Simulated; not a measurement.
# Ti2CO2/Ti2CO2 (MXene multilayer): the gap up the ladder of methods, part 2 of 2

What gap does each level of theory give for Ti2CO2/Ti2CO2 (MXene multilayer), and in what time?

Density functionals, hybrids and G0W0, plane waves, PAW. Known limits of the many-body steps: finite bands, screening cutoff and k mesh; no spin-orbit coupling in G0W0; screening cutoff under 40 eV in some runs.

So far. Step 4 (HSE06 on the 9×9×1 mesh): Over mesh and listed points the gap is 0.902 eV, from k = Γ to k = (0.500, 0.000, 0.000). The least direct gap found is 1.468 eV, at k = Γ. On the 9×9×1 mesh alone the same run gives 0.925 eV, so that mesh misses an edge of HSE06: 0.925 − 0.902 = +0.023 eV. HSE06 against PBE: 0.902 − 0.188 = +0.714 eV. The runs also differ in occupations, so how much of this comes from the functional alone is not known. The program's warnings for this run: metallic iterate.

In doubt: masses and optical values from hybrid runs of this build are listed as unsure (step 6), which bears on the screening that GW takes from such a start.

**6. G0W0@HSE06, 9×9×1 mesh, 221 empty bands, screening to 42 eV, PAW set soft_1 files**

This step: G0W0 on HSE06, plane waves, PAW; PAW set soft_1.

File input.yaml:

```yaml
crystal:
  lattice:
    - [3.0123399061, 0.0, 0.0]
    - [-1.506169953, 2.6087628835, 0.0]
    - [0.0, 0.0, 45.7]
  atoms:
    - { symbol: C, position: [0.0, 0.0, 0.4251044445] }
    - { symbol: Ti, position: [0.3333333333, 0.6666666667, 0.4535659011] }
    - { symbol: Ti, position: [0.6666666667, 0.3333333333, 0.3966586647] }
    - { symbol: O, position: [0.6666666667, 0.3333333333, 0.4733208238] }
    - { symbol: O, position: [0.3333333333, 0.6666666667, 0.3766776185] }
    - { symbol: C, position: [0.0, 0.0, 0.5748955555] }
    - { symbol: Ti, position: [0.3333333333, 0.6666666667, 0.6033413353] }
    - { symbol: Ti, position: [0.6666666667, 0.3333333333, 0.5464340989] }
    - { symbol: O, position: [0.6666666667, 0.3333333333, 0.6233223815] }
    - { symbol: O, position: [0.3333333333, 0.6666666667, 0.5266791762] }
  periodic: [true, true, false]
kpoints:
  mp_grid: { grid: [9, 9, 1] }
hamiltonian:
  xc: hse06
  pseudopotentials: { kind: paw, paw: { folder: soft_1 } }
scf:
  occupations: { method: fixed }
gw:
  n_empty_bands: 221
  ecut_chi: 42
  qp_bands: [v3, c3]
  qp_kpoints: band_edges
  screening: { model: contour_deformation }
```

On the command line:

```
$ dft run input.yaml --threads 3 --pin off --max-ram 92160MiB --backend cuda --events-out ev --progress --plain --runs-dir out --devices 1 --max-vram 13GiB
```

Numbers of over 12 decimals in the logs are rounded to 6 here.

Log:

```text
GPUs: using 1 of 1 available (devices: 1).
[...]
GPU FFT provider: cuFFT
GPU libraries: cuBLAS 13.8.2, cuFFT 12.4.0, cuSOLVER 12.3.4
Crystal: 10 atoms, lattice volume = 359.133 Å³
Basis set: ecut = 420 eV, 6801 PW (Γ)
Bands: 50, of which v1, the nominal top of the filled ones, is band 40 counted from 1 (39 counted from 0)
Symmetry: 12 space group operations
[...]
k-points: 12 of 81
[...]
1    38     -7.4186   -20.7475     2.6300   -18.7788  0.7525    -6.7666    -6.7574  root
     1    39     -7.0739   -18.8151     1.2385   -18.3013  0.7539    -6.3586    -6.3491  root
[...]
10    40     -9.2507   -21.5173     3.2011   -19.0240  0.7332    -8.5560    -8.5429  root
    10    41     -4.4725   -12.8257    -5.4961   -19.2858  0.7262    -3.4626    -3.5084  root
    10    42     -4.4011   -12.9893    -5.5351   -19.4994  0.7240    -3.3768    -3.4261  root
    10    43     -3.7374   -12.8510    -6.2381   -20.0623  0.7097    -2.7155    -2.7642  root
[key lines of the parts left out:]
Free energy (F): -12778.427168 eV
Fermi energy:    -6.382981 eV
```

Elapsed: 4.2 min, on 1 × NVIDIA H100 80GB HBM3 (shared by 6 runs) with 3 threads of AMD EPYC 7R13 (Zen 3), shared host; peak memory 3.1 GiB; 5.8 min of CPU time.

Numbers from this step:

```yaml
bands_summed: 261
plane_waves_in_the_screening_matrix: 247
g0w0_gap_over_the_corrected_points: 1.085 eV
k_of_the_valence_top: 0, 0, 0
k_of_the_conduction_bottom: 0, 0.4444, 0
starting_gap_on_the_mesh: 0.9254 eV
z_at_the_valence_top: 0.7606
z_at_the_conduction_bottom: 0.7460
least_direct_g0w0_gap_over_the_corrected_points: 1.781 eV
```

Over 8 of 12 irreducible mesh points the G0W0 gap is 1.085 eV, from k = Γ to k = (0.000, 0.444, 0.000). The HSE06 gap of this run on the mesh is 0.925 eV. The two states that bound the G0W0 gap lie that far apart at the start, so the correction of the gap is 1.085 − 0.925 = +0.160 eV. G0W0@HSE06 against G0W0@PBE with 517 bands: 1.085 − 0.999 = +0.086 eV. The runs also differ in empty bands (477 and 221) and screening cutoff (eV) (70.0 and 42), so how much of this comes from the start alone is not known. The program doubts an edge level of G0W0@PBE with 517 bands (9×9×1, soft_1 PAW). The program's warnings for this run: metallic iterate.

**7. Gap and time by level**

Each gap is the least one over the points named; times are wall times on shared hosts, not benchmarks. A G0W0 time includes the run's own self-consistent start. Runs with listed points see these and the mesh alone, so an edge that moves elsewhere is missed. Rows marked * are further runs, not shown as steps, whose inputs differ from the G0W0 step on the same start in the columns given; solver thresholds can differ too. Rows marked ? have an edge level that the program doubts.

```
     level   mesh       files, cutoff  bands summed, screening                            points  gap (eV)  valence top      conduction bottom  least direct gap (eV)     time
       PBE  9×9×1  soft_1 PAW, 420 eV                        -                     mesh and path     0.188            Γ  (0.500, 0.000, 0.000)                  0.641    7.4 s
   PBE+SOC  9×9×1  soft_1 PAW, 420 eV                        -            mesh and listed points     0.180            Γ  (0.500, 0.000, 0.000)                  0.632     14 s
     HSE06  9×9×1  soft_1 PAW, 420 eV                        -            mesh and listed points     0.902            Γ  (0.500, 0.000, 0.000)                  1.468     51 s
G0W0@PBE*?  9×9×1  soft_1 PAW, 420 eV               231, 38 eV  10 of 12 irreducible mesh points     0.950            Γ  (0.000, 0.444, 0.000)                  1.590     36 s
 G0W0@PBE?  9×9×1  soft_1 PAW, 420 eV               517, 70 eV  10 of 12 irreducible mesh points     0.999            Γ  (0.000, 0.444, 0.000)                  1.521     72 s
G0W0@HSE06  9×9×1  soft_1 PAW, 420 eV               261, 42 eV   8 of 12 irreducible mesh points     1.085            Γ  (0.000, 0.444, 0.000)                  1.781  4.2 min
```

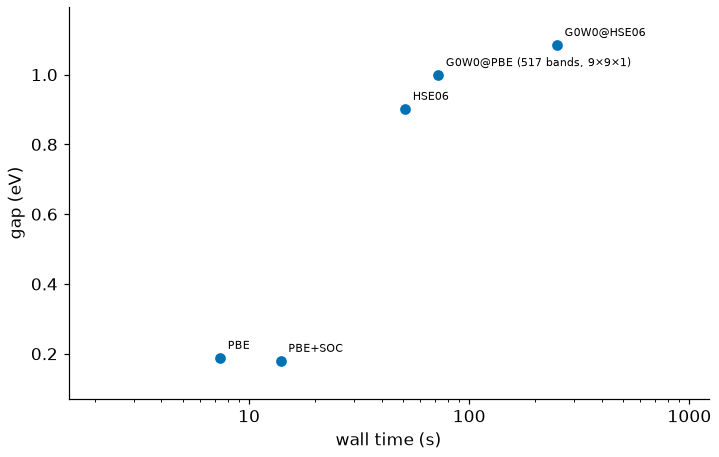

Gap against wall time for the runs shown as steps.

**8. Summary of results**

```yaml
pbe_over_mesh_and_path: 0.188 eV
pbe_soc_over_mesh_and_listed_points: 0.180 eV
hse06_over_mesh_and_listed_points: 0.902 eV
g0w0_pbe_517_bands_9x9x1_over_10_of_12_irreducible_mesh_points: 0.999 eV
g0w0_hse06_over_8_of_12_irreducible_mesh_points: 1.085 eV
known_limits: finite bands, screening cutoff and k mesh; no spin-orbit coupling in G0W0; screening cutoff under 40 eV in some runs
```

**Reading.** The rows run from 0.180 eV (PBE+SOC) to 1.085 eV (G0W0@HSE06). They differ in bands and screening cutoff of G0W0 and the points over which the gap was sought as well as in level, so only pairs that share these are like for like. PBE+SOC against PBE: 0.180 − 0.188 = −0.008 eV, with the same mesh, set of files (read in its fully relativistic form for the spin-orbit run) and cutoff, and both edges at the same k points. The spin-orbit run sees mesh and listed points alone, so its gap is an upper bound: the coupling can move an edge off these points, and the change over the zone, its sign included where it is small, is not known. G0W0@PBE (517 bands, 9×9×1) moves the gap of its own start on the mesh by 0.999 − 0.207 = +0.792 eV, between the same two levels. Over mesh and path, PBE puts the conduction bottom at k = (0.500, 0.000, 0.000), where no G0W0 correction was computed. The G0W0 gap over the whole zone is therefore not known from this run; at its settings it can only be equal to or under the 0.999 eV found, and no correction is carried over from another point. For the start itself the gap is 0.188 eV over mesh and path and 0.207 eV on the mesh of the G0W0 run, in runs that differ in occupations. G0W0@HSE06 moves the gap of its own start on the mesh by 1.085 − 0.925 = +0.160 eV, between the same two levels. Over mesh and listed points, HSE06 puts the conduction bottom at k = (0.500, 0.000, 0.000), where no G0W0 correction was computed. The G0W0 gap over the whole zone is therefore not known from this run; at its settings it can only be equal to or under the 1.085 eV found, and no correction is carried over from another point. For the start itself the gap is 0.902 eV over mesh and listed points and 0.925 eV on the mesh of the G0W0 run. What spin-orbit coupling does to the G0W0 levels was not computed, so no sum with the G0W0 gap is formed. For G0W0@PBE: from 231 bands and 38 eV to 517 bands and 70 eV the gap moves by 0.999 − 0.950 = +0.049 eV; bands and screening cutoff rise together, so their parts are not told apart. Two runs can't test a law of convergence, so the limit is not known. The other G0W0 rows are shown at one basis each (261 bands), so their distance from the limit is not known here. For G0W0@PBE (517 bands, 9×9×1): the program's warnings for this run: metallic iterate. The program marks 12 of the 60 corrected levels as in doubt (energies apart, Σc rises), among them the conduction bottom. For G0W0@HSE06: the program's warnings for this run: metallic iterate. For the further run with 231 bands on the 9×9×1 mesh, the program warns: metallic iterate. The G0W0 runs are scalar-relativistic. No pair of G0W0 runs that differ in the mesh alone is shown (9×9×1 is a supercell whose nearest images lie 27 Å apart), so the error from the mesh is not known here. G0W0 is shown with one set of atomic data (soft_1 PAW), so the error from the files is not known here. A screening cutoff under 40 eV is crude: G0W0@PBE with 231 bands at 38 eV.

[Paths, hosts, dates, memory and timing lines, banners, echoed tables and standing remarks are left out of the program output.]

[Logs are printed without paths, hosts, clocks, repeated set-up lines and the standing remarks that a program may print on its own settings, such as how far it seeks lower states.]

[Runs of the session that timed out or met a known fault of the program may be left out.]

[Cells called generated may have been cut or substituted from an entry of the Crystallography Open Database or the Materials Project.]

[Hosts, paths, dates, database ids (printed as entryN), source tags and the programs' standing remarks are cut or masked in the printed files.]
